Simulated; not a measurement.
# CaO/NaF: band offsets and transmission through a thin layer, part 5 of 5

Aim: the band alignment of CaO/NaF and what a thin layer of the second crystal passes. The lead is CaO rock salt(001) and the layer set into it NaF rock salt(001), on a common net of side 3.369 Å (-1.4 % and +1.4 % against typed lattice constants near PBE's). Layer spacings come from each crystal relaxed along the normal on that net, and the joins take the mean spacing. The first steps treat the bulk crystals alone.

PBE DFT, plane waves, PAW files (the session's first sound run).

So far. Step 11 (Band offsets): The valence offset is -3.34 eV. Inside the windows the averaged potential varies by 3.0e-4 eV at most, within the program's limit of 0.03 eV. By hand: the valence edge lies +3.929 eV from the mean potential in the first crystal and -1.420 eV in the second, and the means differ by +2.008 eV across the join, so the offset is (-1.420) − (+3.929) + (+2.008) = -3.341 eV. Step 13 (Relaxation): The largest force component on a free atom ends at 0.0073 eV/Å.

### Step 14. T(E) with relaxed joins, stack CaO 8 / NaF 7, barrier thickness 16.39 Å (continued)

Level of this step: PBE DFT, plane waves, PAW files; ballistic transmission by layer matching, the first crystal as both leads.

One spin. Table of transmission, mean over the listed wavevectors by energy, zero at the highest filled level on the SCF mesh:

```
energy (eV)  transmission, mean over the listed wavevectors
     -1.500                                          4.1e-8
     -0.960                                          1.4e-7
     -0.510                                          8.2e-8
      0.030                                               0
      0.480                                               0
      1.020                                               0
      1.470                                               0
      2.010                                               0
      2.460                                               0
      3.000                                               0
      3.540                                               0
      3.990                                         2.4e-15
      4.530                                         4.5e-15
      4.980                                           0.208
      5.520                                           0.485
```

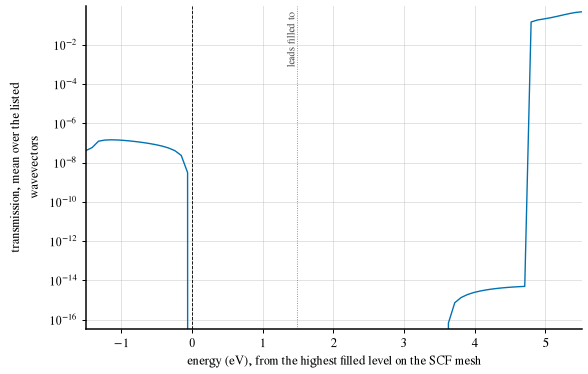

Transmission, mean over the listed wavevectors, plotted against energy.

At the listed wavevectors the lead's channels close after -0.06 eV and open again at +3.63 eV (grid energies). At +3.83 eV, 0.2 eV over the upper of these grid energies, the mean transmission is 1.5e-15, and at -0.26 eV it is 4.4e-8. In the worse lead the potential repeats within 3.1 meV, which the program lets pass.

### Step 15. Band offsets on the relaxed joins

This step: Band offsets by the line-up of averaged potentials, PBE DFT, plane waves, PAW files.

The spacings at the joins set the interface dipole, so the alignment is repeated on the relaxed stack.

Input file align.yaml:

```yaml
offset:
  left: { bulk: { run: CaO.run }, window: [6.673, 11.544], period: 2.4357 }
  right: { bulk: { run: NaF.run }, window: [24.713, 29.382], period: 2.3346 }
  interface: { run: relaxed.run, axis: 3 }
```

Started as:

```sh
$ dft align-bands align.yaml -- --threads 4 --pin off
```

Numbers of over 12 decimals in the logs are rounded to 6 here.

The log of the run:

```text
valence offset -3.196 eV, conduction offset -0.828 eV (right less left)
[...]
line-up +2.1528 eV
```

It took 0.07 s on 4 threads of Arm Neoverse V2, shared host.

This step gave:

| Quantity | Value |
| --- | --- |
| valence-band offset | -3.196 eV |
| conduction-band offset | -0.8282 eV |
| line-up of the mean potentials | 2.153 eV |
| climb of the potential across the left window | -6.65e-4 eV |
| climb of the potential across the right window | -0.001372 eV |

The valence offset is -3.20 eV. Inside the windows the averaged potential varies by 0.017 eV at most, within the program's limit of 0.03 eV. By hand: the valence edge lies +3.929 eV from the mean potential in the first crystal and -1.420 eV in the second, and the means differ by +2.153 eV across the join, so the offset is (-1.420) − (+3.929) + (+2.153) = -3.196 eV.

### Step 16. The same cell, other settings

This step: PBE DFT, plane waves, PAW files; ballistic transmission by layer matching, the first crystal as both leads; changed: basis.ecutwfc = "520 ev".

System of this step: CaO (8) / NaF (2). The cell holds 20 atoms: 8 O, 8 Ca, 2 F and 2 Na. Cell: a = 3.369 Å, b = 3.369 Å, c = 24.155 Å, α = 90.0°, β = 90.0°, γ = 90.0°. Regions: 0: CaO, 16 atoms (8 O and 8 Ca); 1: NaF, 4 atoms (2 F and 2 Na). The structure's axis is c.

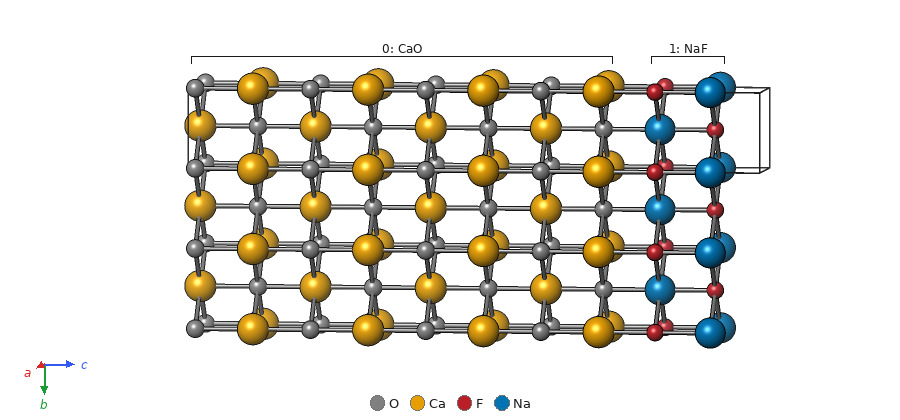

The cell of this step (oxygen grey, calcium orange, fluorine red, sodium blue). 1×3×1 cells are drawn. Some periodic images of atoms are drawn too.

This run repeats an earlier one, its twin (the barrier run, CaO 8 / NaF 2), with one setting changed (basis.ecutwfc; files written aside). The setting was drawn as a possible misstep, on purpose. Where the input is shown as a difference, that is against the step before, not the twin.

Input file input.yaml:

```yaml
crystal:
  lattice:
    - [3.369, 0.0, 0.0]
    - [0.0, 3.369, 0.0]
    - [0.0, 0.0, 24.1546527614]
  atoms:
    - { symbol: O, position: [0.0, 0.0, 0.0] }
    - { symbol: Ca, position: [0.5, 0.5, 0.0] }
    - { symbol: O, position: [0.5, 0.5, 0.1008371105] }
    - { symbol: Ca, position: [0.0, 0.0, 0.1008371105] }
    - { symbol: O, position: [0.0, 0.0, 0.2016742211] }
    - { symbol: Ca, position: [0.5, 0.5, 0.2016742211] }
    - { symbol: O, position: [0.5, 0.5, 0.3025113316] }
    - { symbol: Ca, position: [0.0, 0.0, 0.3025113316] }
    - { symbol: O, position: [0.0, 0.0, 0.4033484422] }
    - { symbol: Ca, position: [0.5, 0.5, 0.4033484422] }
    - { symbol: O, position: [0.5, 0.5, 0.5041855527] }
    - { symbol: Ca, position: [0.0, 0.0, 0.5041855527] }
    - { symbol: O, position: [0.0, 0.0, 0.6050226633] }
    - { symbol: Ca, position: [0.5, 0.5, 0.6050226633] }
    - { symbol: O, position: [0.5, 0.5, 0.7058597738] }
    - { symbol: Ca, position: [0.0, 0.0, 0.7058597738] }
    - { symbol: F, position: [0.0, 0.0, 0.804604108] }
    - { symbol: Na, position: [0.5, 0.5, 0.804604108] }
    - { symbol: F, position: [0.5, 0.5, 0.9012556658] }
    - { symbol: Na, position: [0.0, 0.0, 0.9012556658] }
kpoints:
  mp_grid: { grid: [8, 8, 1] }
scf:
  occupations: { method: fixed }
  max_iter: 120
hamiltonian:
  xc: pbe
output:
  eigenvalues: true
  transmission:
    leads: [[6, 8]]
    kpoints: [[0.0, 0.0], [0.5, 0.5]]
    e_range: [-1.5, 5.6]
    de: 0.09
  write_potential: true
  write_density: true
  volumetric_format: npy
basis:
  ecutwfc: "520 ev"
```

Started as:

```sh
$ dft run input.yaml --threads 4 --pin off --max-ram 10240MiB --backend cpu --events-out ev --progress --plain --runs-dir out
```

The log of the run:

```text
Error: YAML parse error: error: line 45 column 12: unknown unit factor `ev` — a unit is read by its exact case: `eV` is a unit here, `ev` is not
  --> <input>:45:12
   |
43 |   volumetric_format: npy
44 | basis:
45 |   ecutwfc: "520 ev"
   |            ^ unknown unit factor `ev` — a unit is read by its exact case: `eV` is a unit here, `ev` is not
```

It took 0.02 s on 4 threads; peak memory 0.023 GiB.

The program refused the input before any cycle.

The program's message: “Error: YAML parse error: error: line 45 column 12: unknown unit factor `ev` — a unit is read by its exact case: `eV` is a unit here, `ev` is not”

The change that led to it: basis.ecutwfc = "520 ev".

### Step 17. Results

```yaml
valence_band_offset_barrier_less_lead: -3.34 eV
conduction_band_offset_barrier_less_lead: -0.973 eV
valence_band_offset_relaxed_joins: -3.20 eV
conduction_band_offset_relaxed_joins: -0.828 eV
```

On joins as laid the valence offset is -3.34 eV and the conduction offset -0.97 eV. The gaps are staggered (type II): the layer blocks holes and collects electrons. Relaxing the joins moves the cell's gap from 2.81 to 2.97 eV. The offsets join the lowest edges, whatever their valley, so carriers of one wavevector can meet a higher barrier. On relaxed joins the offsets are -3.20 and -0.83 eV, of the same type. A semilocal functional narrows gaps, and that error enters the offsets. The transmission is the mean over the listed wavevectors alone, without spin-orbit coupling.

[Logs are printed without paths, hosts, clocks, repeated set-up lines and the standing remarks that a program may print on its own settings, such as how far it seeks lower states.]

[Hosts, paths, dates, database ids (printed as entryN), source tags and the programs' standing remarks are cut or masked in the printed files.]
